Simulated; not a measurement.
## Simulated STM of Be(0001)-(2x2)-K, fcc site

Aim: Tersoff-Hamann images and vacuum spectra of Be(0001)-(2x2)-K, fcc site.

Main program and level: unnamed code; plane-wave DFT, r2SCAN, built-in PAW, in the first sound run; inputs show where later runs differ.

**1. Set-up**

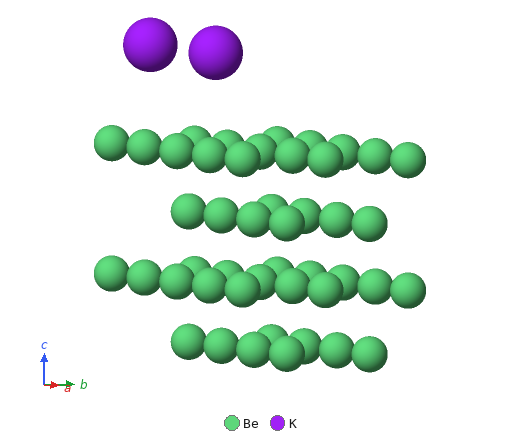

The cell as given, from the side, with the c axis up (beryllium green, potassium purple). 2×1×1 cells are drawn. Some periodic images of atoms are drawn too.

The cell holds 17 atoms: 16 Be and 1 K. Its edges and angles: a = 4.580 Å, b = 4.580 Å, c = 25.130 Å, α = 90.0°, β = 90.0°, γ = 60.0°. Vacuum lies along c.

**2. Relaxation**

The structure is relaxed first, because levels and dipoles at a surface follow the positions of the outer atoms.

input.yaml reads:

```yaml
crystal:
  lattice:
    - [4.58, 0.0, 0.0]
    - [2.29, 3.9663963493, 0.0]
    - [0.0, 0.0, 25.1303114038]
  atoms:
    - { symbol: Be, position: [0.33333333, 0.33333333, 0.3382369547] }
    - { symbol: Be, position: [0.33333333, 0.83333333, 0.3382369547] }
    - { symbol: Be, position: [0.83333333, 0.33333333, 0.3382369547] }
    - { symbol: Be, position: [0.83333333, 0.83333333, 0.3382369547] }
    - { symbol: Be, position: [0.0, 0.0, 0.4096334038] }
    - { symbol: Be, position: [0.0, 0.5, 0.4096334038] }
    - { symbol: Be, position: [0.5, 0.0, 0.4096334038] }
    - { symbol: Be, position: [0.5, 0.5, 0.4096334038] }
    - { symbol: Be, position: [0.33333333, 0.33333333, 0.481029853] }
    - { symbol: Be, position: [0.33333333, 0.83333333, 0.481029853] }
    - { symbol: Be, position: [0.83333333, 0.33333333, 0.481029853] }
    - { symbol: Be, position: [0.83333333, 0.83333333, 0.481029853] }
    - { symbol: Be, position: [0.0, 0.0, 0.5524263021] }
    - { symbol: Be, position: [0.0, 0.5, 0.5524263021] }
    - { symbol: Be, position: [0.5, 0.0, 0.5524263021] }
    - { symbol: Be, position: [0.5, 0.5, 0.5524263021] }
    - { symbol: K, position: [0.1666666667, 0.1666666667, 0.6617630453] }
kpoints:
  mp_grid: { grid: [7, 7, 1] }
hamiltonian:
  xc: r2scan
scf:
  occupations: { method: fermi_dirac, width: 0.1 }
  convergence: { dr2_threshold: 1.0e-08 }
efield:
  axis: 3
  dipole_correction: true
  ramp_position: 0.97
  ramp_width: 0.06
relax:
  f_tol: 0.015
  max_steps: 90
  constraints: [{ sites: [0, 1, 2, 3, 4, 5, 6, 7] }]
output:
  write_potential: true
  write_density: true
  volumetric_format: npy
```

Started as:

```bash
> dft run input.yaml --threads 4 --pin off --max-ram 6144MiB --backend cpu --events-out ev --progress --plain --runs-dir out
```

Numbers of over 12 decimals in the logs are rounded to 6 here.

What it wrote:

```text
Engine: dft, aarch64-unknown-linux-gnu
Pseudopotentials: kind: paw
Pseudopotential: Be, paw, valence charge 2, recommended cutoff 500 eV (meta_gga), Be.paw
Pseudopotential: K, paw, valence charge 9, recommended cutoff 500 eV (meta_gga), K.paw
Functional definition: r2SCAN
  parameter k0 = 0.174
  parameter k1 = 0.065
  parameter a1 = 4.9479
  exchange = r2scan_x(k0 = k0, k1 = k1, a1 = a1)
  correlation = r2scan_c
Crystal: 17 atoms, lattice volume = 456.520 Å³
Basis set: ecut = 500 eV, 11677 PW (Γ), exchange–correlation on 144×144×768 points (64 copies of the dense FFT grid, shifted against one another)
Bands: 38, of which v1, the nominal top of the filled ones, is band 21 counted from 1 (20 counted from 0)
Symmetry: 6 space group operations
Space group: P3m1 (ITA 156), of the structure as read, at distance tolerance 7.7e-5 Å
k-points: 8 of 49 (time reversal used)
Non-local potential: Be, projectors of the file, l = 0: 2, l = 1: 2, l = 2: 1
Non-local potential: K, projectors of the file, l = 0: 3, l = 1: 2, l = 2: 2
PAW form: soft (Blöchl's): semilocal exchange-correlation on the pseudo side does not see the compensation charge
PAW frozen core: Be, regenerated for the run's functional (the file was generated under x = pbe(κ = 0.804, μ = 0.219515), c = pbe(β = 0.066725))
PAW frozen core: K, regenerated for the run's functional (the file was generated under x = pbe(κ = 0.804, μ = 0.219515), c = pbe(β = 0.066725))
PAW one-centre angular grid: Be, 302 points (default); XC on 255 of its mesh's 2635 points in the sphere
PAW one-centre angular grid: K, 302 points (default); XC on 160 Gauss nodes
Initial density: superposition of atomic densities (neutral atoms: chi_scale 0, normalization atom), corrected by the library's trained network
Initial wavefunctions: pseudopotential atomic-orbital guess
Functional: x = r2scan, c = r2scan; τ floored in thin density (d = 2e-4 eV/Å³)
SCF iter   1: F=—  HF=-3032.483526 eV  |F-HF|=—  |Δ(HF+E_count)|=         —  Δρ=3.22e-3  dr2=4.67e-1  dr2_τ=3.76e-1  ethr=1.77e-3  p=0.309 e·Å  D=1.22e-1 V/Å  ΔV_dip=-3.07 eV  dr2_dipole=1.15e-1  V_vac-E_F(+/−)=2.40/5.48 eV  ⟨swp⟩=13.0  Hψ=2671  notcnv=0  defer=36
efield: sawtooth ramp at fractional position 0.9700 (set: `efield.ramp_position`, or a place that a band, a saddle search or an elastic batch's reference lends), width 0.0600; the density the first Hamiltonian is built on has a dipole p = 0.309 e·Å; the dipole correction subtracts the counter field D = 1.22e-1 V/Å, which shifts the + side's vacuum level by -3.07 eV against the − side's; the planar-averaged density in the ramp window peaks in size at 2.6e-5 e/Å³
preconditioner: auto → LDOS  [metal: Δε(μ)=0.024 eV  Ē_g=7.706 eV  σ=0.100 eV  W_gap=0.06  n_scr=56 (ndim 8)  ℏωp=10.0 eV  f_vac=0.502  D(μ)=4.81/eV (n_scr^D=10)  β→1.0]
SCF iter   2: F=—  HF=-3032.568526 eV  |F-HF|=—  |Δ(HF+E_count)|=   8.50e-2  Δρ=1.39e-3  dr2=9.89e-2  dr2_τ=3.70e-4  ethr=1.14e-3  p=0.299 e·Å  D=1.18e-1 V/Å  ΔV_dip=-2.98 eV  dr2_dipole=6.60e-2  V_vac-E_F(+/−)=2.39/5.37 eV  ⟨swp⟩=4.1  Hψ=625  notcnv=0  defer=48
SCF iter   3: F=—  HF=-3032.567818 eV  |F-HF|=—  |Δ(HF+E_count)|=   7.08e-4  Δρ=9.17e-4  dr2=1.90e-2  dr2_τ=1.06e-4  ethr=2.41e-4  p=0.286 e·Å  D=1.13e-1 V/Å  ΔV_dip=-2.85 eV  dr2_dipole=5.59e-3  V_vac-E_F(+/−)=2.49/5.34 eV  ⟨swp⟩=2.8  Hψ=445  notcnv=0  defer=48
SCF iter   4: F=—  HF=-3032.564366 eV  |F-HF|=—  |Δ(HF+E_count)|=   3.45e-3  Δρ=2.58e-4  dr2=8.59e-4  dr2_τ=1.37e-5  ethr=4.64e-5  p=0.282 e·Å  D=1.12e-1 V/Å  ΔV_dip=-2.81 eV  dr2_dipole=1.02e-6  V_vac-E_F(+/−)=2.54/5.35 eV  ⟨swp⟩=3.1  Hψ=520  notcnv=0  defer=48
SCF iter   5: F=—  HF=-3032.564284 eV  |F-HF|=—  |Δ(HF+E_count)|=   8.23e-5  Δρ=6.08e-5  dr2=9.33e-5  dr2_τ=9.16e-7  ethr=2.09e-6  p=0.281 e·Å  D=1.11e-1 V/Å  ΔV_dip=-2.79 eV  dr2_dipole=3.90e-10  V_vac-E_F(+/−)=2.56/5.35 eV  ⟨swp⟩=2.8  Hψ=554  notcnv=0  defer=48
SCF iter   6: F=—  HF=-3032.564322 eV  |F-HF|=—  |Δ(HF+E_count)|=   3.79e-5  Δρ=4.05e-5  dr2=3.53e-5  dr2_τ=5.23e-7  ethr=2.27e-7  p=0.279 e·Å  D=1.11e-1 V/Å  ΔV_dip=-2.78 eV  dr2_dipole=2.02e-6  V_vac-E_F(+/−)=2.57/5.35 eV  ⟨swp⟩=2.2  Hψ=419  notcnv=0  defer=48
SCF iter   7: F=—  HF=-3032.564325 eV  |F-HF|=—  |Δ(HF+E_count)|=   2.92e-6  Δρ=2.84e-5  dr2=6.26e-6  dr2_τ=3.44e-7  ethr=8.61e-8  p=0.278 e·Å  D=1.10e-1 V/Å  ΔV_dip=-2.77 eV  dr2_dipole=2.76e-7  V_vac-E_F(+/−)=2.59/5.36 eV  ⟨swp⟩=2.2  Hψ=419  notcnv=0  defer=48
SCF iter   8: F=—  HF=-3032.564343 eV  |F-HF|=—  |Δ(HF+E_count)|=   1.82e-5  Δρ=4.75e-6  dr2=1.07e-6  dr2_τ=6.46e-9  ethr=1.53e-8  p=0.278 e·Å  D=1.10e-1 V/Å  ΔV_dip=-2.77 eV  dr2_dipole=5.17e-7  V_vac-E_F(+/−)=2.59/5.36 eV  ⟨swp⟩=2.1  Hψ=470  notcnv=0  defer=48
SCF iter   9: F=—  HF=-3032.564343 eV  |F-HF|=—  |Δ(HF+E_count)|=   1.41e-7  Δρ=1.31e-6  dr2=5.02e-8  dr2_τ=8.00e-10  ethr=2.62e-9  p=0.278 e·Å  D=1.10e-1 V/Å  ΔV_dip=-2.76 eV  dr2_dipole=1.80e-8  V_vac-E_F(+/−)=2.59/5.36 eV  ⟨swp⟩=2.2  Hψ=372  notcnv=0  defer=48
SCF iter  10: F=-3032.564343 eV  HF=-3032.564343 eV  |F-HF|=2.61e-10  |Δ(HF+E_count)|=   3.19e-8  Δρ=2.67e-7  dr2=1.74e-9  dr2_τ=2.09e-11  ethr=2.44e-11  p=0.278 e·Å  D=1.10e-1 V/Å  ΔV_dip=-2.76 eV  dr2_dipole=5.56e-11  V_vac-E_F(+/−)=2.59/5.36 eV  ⟨swp⟩=10.5  Hψ=1821  notcnv=0
SCF 1 converged in 10 iterations: F = -3032.564343 eV  dr2 = 1.74e-9
  greatest PAW one-centre occupation: 0.989 electrons in one spin orbital (limit 2), on the K atom at site 16 (counted from 0), in its partial waves of l = 0
relax step   1: F+E_penalty+E_count = -3032.56434310 eV  Δ(F+E_penalty+E_count) = +0.000e0 eV  max|allowed force component| = 3.342e-1 eV/Å  Δτ_max = 0.0000 Å  (10 SCF iters, accepted)
Initial density: handed on by an earlier stage of this run
Initial wavefunctions: those handed on with the density
iter 1 solved again at ethr=5.93e-4 eV; its pass at ethr=3.10e-3 eV (dr2=2.43e-1 eV) is discarded
SCF iter   1: F=—  HF=-3032.725750 eV  |F-HF|=—  |Δ(HF+E_count)|=         —  Δρ=1.52e-3  dr2=2.57e-1  dr2_τ=1.08e0  ethr=5.93e-4  p=0.278 e·Å  D=1.10e-1 V/Å  ΔV_dip=-2.76 eV  dr2_dipole=1.28e-1  V_vac-E_F(+/−)=2.60/5.37 eV  ⟨swp⟩=1.0  Hψ=1517  notcnv=0  defer=43
[...]
SCF 4 converged in 9 iterations: F = -3032.596584 eV  dr2 = 2.46e-9
relax step   4: F+E_penalty+E_count = -3032.59658358 eV  Δ(F+E_penalty+E_count) = -2.166e-4 eV  max|allowed force component| = 1.294e-3 eV/Å  Δτ_max = 0.0083 Å  (9 SCF iters, accepted)
NSCF: frozen V_eff on 8 k-points
the band table was solved once a step of the walk had ended and its energy, with any forces and stress, was formed, with the checks that follow a solve (2454 applications of the Hamiltonian). They found nothing against the state; the energy, forces and stress were not computed again (output.eigenvalues in the input reference)
iter 1 solved again at ethr=5.95e-12 eV; its pass at ethr=3.10e-3 eV (dr2=2.44e-9 eV) is discarded
SCF iter   1: F=—  HF=-3032.596584 eV  |F-HF|=—  |Δ(HF+E_count)|=         —  Δρ=1.54e-7  dr2=2.47e-9  dr2_τ=4.37e-12  ethr=5.95e-12  p=0.273 e·Å  D=1.08e-1 V/Å  ΔV_dip=-2.72 eV  dr2_dipole=1.27e-9  V_vac-E_F(+/−)=2.64/5.36 eV  ⟨swp⟩=1.0  Hψ=905  notcnv=0
efield: sawtooth ramp at fractional position 0.9700 (kept from the solve that this one continues, or follows in the run), width 0.0600; the density the first Hamiltonian is built on has a dipole p = 0.273 e·Å; the dipole correction subtracts the counter field D = 1.08e-1 V/Å, which shifts the + side's vacuum level by -2.72 eV against the − side's; the planar-averaged density in the ramp window peaks in size at 1.1e-5 e/Å³
preconditioner: auto → LDOS  [metal: Δε(μ)=0.048 eV  Ē_g=7.782 eV  σ=0.100 eV  W_gap=0.12  n_scr=56 (ndim 8)  ℏωp=10.0 eV  f_vac=0.484  D(μ)=5.29/eV (n_scr^D=10)  β→1.0]
SCF iter   2: F=-3032.596584 eV  HF=-3032.596584 eV  |F-HF|=1.81e-10  |Δ(HF+E_count)|=  7.91e-11  Δρ=7.79e-8  dr2=2.74e-10  dr2_τ=1.29e-12  ethr=5.95e-12  p=0.273 e·Å  D=1.08e-1 V/Å  ΔV_dip=-2.72 eV  dr2_dipole=9.31e-11  V_vac-E_F(+/−)=2.64/5.36 eV  ⟨swp⟩=8.1  Hψ=1501  notcnv=0
WARN: efield: at this solve's end the planar-averaged density reaches 1.08e-5 e/Å³ inside the ramp window [0.9302, 0.0698] (bound 1e-5 e/Å³); the window's nearer edge stands 6.61 Å from this solve's nearest atom along the axis. Its work functions, free energy, forces, stress, dipole, levels and responses can be off, and this figure does not tell by how much. A short vacuum, a low `basis.ecutwfc` or `basis.ecutrho_ratio` and negative occupations (`scf.occupations.method`) can put density there. See the manual's quickstart, § The vacuum guard
SCF 5 converged in 2 iterations: F = -3032.596584 eV  dr2 = 2.74e-10
NSCF: frozen V_eff on 8 k-points
the band table was solved once a step of the walk had ended and its energy, with any forces and stress, was formed, with the checks that follow a solve (1637 applications of the Hamiltonian). They found nothing against the state; the energy, forces and stress were not computed again (output.eigenvalues in the input reference)
WARN: The output density's exchange-correlation potential varies sharply where the density is thin. Do not read a vacuum level from v_tot or v_xc, or from such a field of the output density. On a cell that repeats whose density bears no net charge and no dipole along the vacuum's axis use v_es (v_loc + v_h of the components); under efield.dipole_correction with no amplitude use v_es + v_field, which holds any externa [...]
SCF converged after 2 iterations
Free energy (F): -3032.596584 eV
Harris-Foulkes:  -3032.596584 eV  (|F-HF|=1.81e-10)
Internal energy: -3032.434088 eV  (E = F + TS)
E sigma→0 (E₀):  -3032.515336 eV
Entropy (-TS):   -0.162495 eV (-9.559 meV/atom)
Fermi energy:    0.073198 eV
Dipole field:    D = 0.108385 V/Å  (p = 0.273443 e·Å, saw-weighted, corrected)
Work function:   Φ+ = 2.6373 eV   Φ− = 5.3612 eV
Levels:          The Fermi level and band energies are counted from a zero that moves with the ramp; work functions are not
Vacuum region:   at the solve's end the planar-averaged density reaches 1.08e-5 e/Å³ inside the ramp window [0.9302, 0.0698] (bound 1e-5 e/Å³)
--- Per-component energies (eV) ---
  E_band       = -291.947811
  E_kinetic    = 564.228276
  E_local      = -13065.341387  (includes V_loc(G=0)·N_el)
  E_nonlocal   = 80.585981
  E_hartree    = 6338.479417
  E_xc         = -426.442459
  E_vxc        = -528.177280  (∫ρ·V_xc dr)
  E_paw        = -1761.863630  (= ΣΔE_a)
  E_vpaw       = -45.738757  (= ΣTr[D̂ρ^β])
  E_aug_tail   = -0.000007  (compensation charges beyond the density's cutoff)
  E_vtau       = 24.869016  (kinetic-family band-sum trace: ∫τ·v_τ [+ j·A + Jᵃ·Aᵃ] dr)
  E_efield     = 0.014819  (sawtooth field / dipole correction)
  E_vefield    = 0.667894  (∫n·V_field dr)
  E_ewald      = 5238.293521
  E_core_change = -0.388618  (= ΣΔE_core)
  E_smearing   = -0.162495  (= −TS)
  E_closure    = 0.000000  (closes the sum)
  Σ components = -3032.596584   (vs F -3032.596584, Δ=0.00e0)
--- Forces (eV/Å), atoms counted from 1 ---
  atom   1  Be     0.01120262     0.00646783    -0.09256669
  atom   2  Be     0.00000000    -0.01293567    -0.09256669
  atom   3  Be    -0.01120262     0.00646783    -0.09256669
  atom   4  Be    -0.00000000     0.00000000    -0.10092003
  atom   5  Be    -0.00225791    -0.00130360     0.09051182
  atom   6  Be     0.00000000     0.00260721     0.09051182
  atom   7  Be     0.00225791    -0.00130360     0.09051182
  atom   8  Be    -0.00000000    -0.00000000     0.10665003
  atom   9  Be    -0.00018688    -0.00010790     0.00001089
  atom  10  Be     0.00000000     0.00021579     0.00001089
  atom  11  Be     0.00018688    -0.00010790     0.00001089
  atom  12  Be     0.00000000     0.00000000    -0.00030108
  atom  13  Be    -0.00047557    -0.00027457    -0.00035971
  atom  14  Be     0.00000000     0.00054915    -0.00035971
  atom  15  Be     0.00047557    -0.00027457    -0.00035971
  atom  16  Be     0.00000000    -0.00000000     0.00043144
  atom  17  K      0.00000000    -0.00000000     0.00129323
  max |Σ_I F_I| component: 5.75e-5 eV/Å
--- Band table (eV; the first three rows and the last of 8) ---
  k-point 0: bands = [... 17 lower, -1.9935, -1.8025, -1.7944, -1.7944, -0.4324, 1.8479, 2.9276, 2.9322, ... 13 higher]
  k-point 1: bands = [... 17 lower, -1.6548, -1.5161, -1.5159, -0.9864, -0.2221, 2.0548, 2.8274, 2.8335, ... 13 higher]
  k-point 2: bands = [... 17 lower, -1.4652, -0.4664, -0.4535, -0.4412, 0.3928, 2.1565, 2.6596, 3.2058, ... 13 higher]
  k-point 7: bands = [... 17 lower, -0.7842, -0.0863, -0.0557, 0.0258, 1.1585, 1.2656, 1.3188, 1.6879, ... 13 higher]
--- Relaxed structure (4 steps of the walk, 4 accepted, 0 SCFs on fresh bases) ---
  F+E_penalty+E_count = -3032.59658358 eV   max|allowed force component| = 1.294e-3 eV/Å
  atoms:
    - { symbol: Be, position: [0.333333, 0.333333, 0.3382369547] }
    - { symbol: Be, position: [0.333333, 0.833333, 0.3382369547] }
    - { symbol: Be, position: [0.833333, 0.333333, 0.3382369547] }
    - { symbol: Be, position: [0.833333, 0.833333, 0.3382369547] }
    - { symbol: Be, position: [1.3605674337605947e-17, 1.360567433760595e-17, 0.409633] }
    - { symbol: Be, position: [0.0, 0.5, 0.409633] }
    - { symbol: Be, position: [0.5, 1.360567433760595e-17, 0.409633] }
    - { symbol: Be, position: [0.5, 0.5, 0.409633] }
    - { symbol: Be, position: [0.333851, 0.333851, 0.481337] }
    - { symbol: Be, position: [0.333851, 0.832299, 0.481337] }
    - { symbol: Be, position: [0.832299, 0.333851, 0.481337] }
    - { symbol: Be, position: [0.833333, 0.833333, 0.481048] }
    - { symbol: Be, position: [-0.00090646, -0.00090646, 0.552781] }
    - { symbol: Be, position: [-0.00090646, 0.501813, 0.552781] }
    - { symbol: Be, position: [0.501813, -0.00090646, 0.552781] }
    - { symbol: Be, position: [0.5, 0.5, 0.555301] }
    - { symbol: K, position: [0.166667, 0.166667, 0.667256] }
```

Wall time 40 s (4 threads of Arm Neoverse V2, shared host); peak memory 1.6 GiB.

Step by step:

```csv
step,energy less that of the first step (eV),largest force component (eV/Å)
1,0.0000,0.3342
2,-0.0303,0.0835
3,-0.0320,0.0293
4,-0.0322,0.0013
```

Forces are held to the 6 operations that the run works with; a distortion that breaks them can't arise in this run.

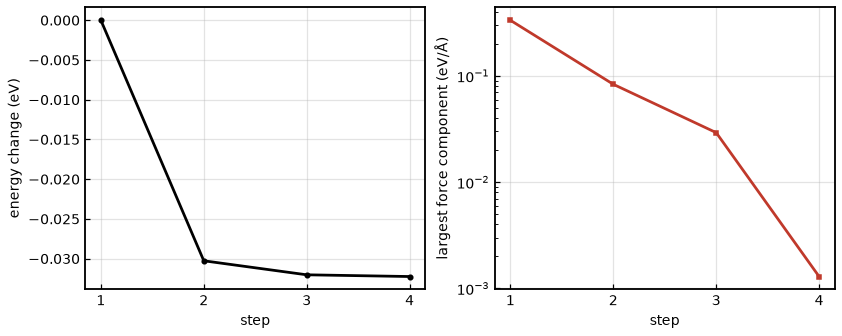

Energy and largest force along the relaxation.

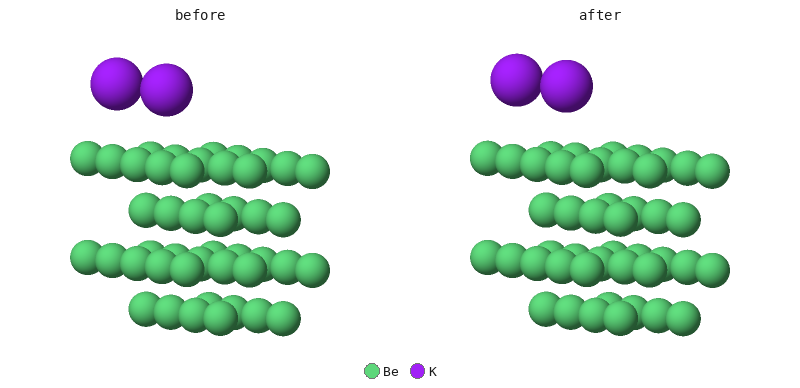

The structure before and after the relaxation, drawn at the same scale.

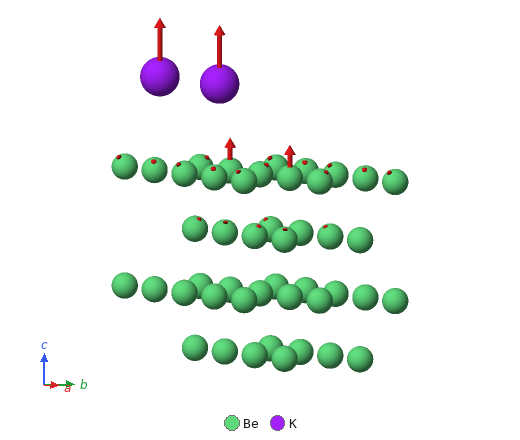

Displacements in the relaxation, exaggerated; the longest in the cell stands for 0.14 Å. 2×1×1 cells are drawn. Some periodic images of atoms are drawn too.

The atoms that moved most (Å):

```csv
atom,dx,dy,dz,length
K17,0.000,0.000,0.138,0.138
Be16,0.000,0.000,0.072,0.072
Be15,0.006,-0.004,0.009,0.011
Be14,0.000,0.007,0.009,0.011
Be13,-0.006,-0.004,0.009,0.011
Be9,0.004,0.002,0.008,0.009
Be10,0.000,-0.004,0.008,0.009
Be11,-0.004,0.002,0.008,0.009
```

Numbers from this step:

* energy at zero smearing: -3032.5153 eV
* work function, upper face: 2.637 eV
* work function, lower face: 5.361 eV
* dipole along the normal: 0.2734 e·Å
* step between the vacuum levels: -2.724 eV

The relaxation took 4 steps and lowered the energy by 0.032 eV; the largest force on the free atoms ends at 0.0013 eV/Å.

The work function of the upper face is 2.64 eV.

[end of part 1 of 3]

[Logs are printed without paths, hosts, clocks, repeated set-up lines and the standing remarks that a program may print on its own settings, such as how far it seeks lower states.]

[Hosts, paths, dates, database ids (printed as entryN), source tags and the programs' standing remarks are cut or masked in the printed files.]
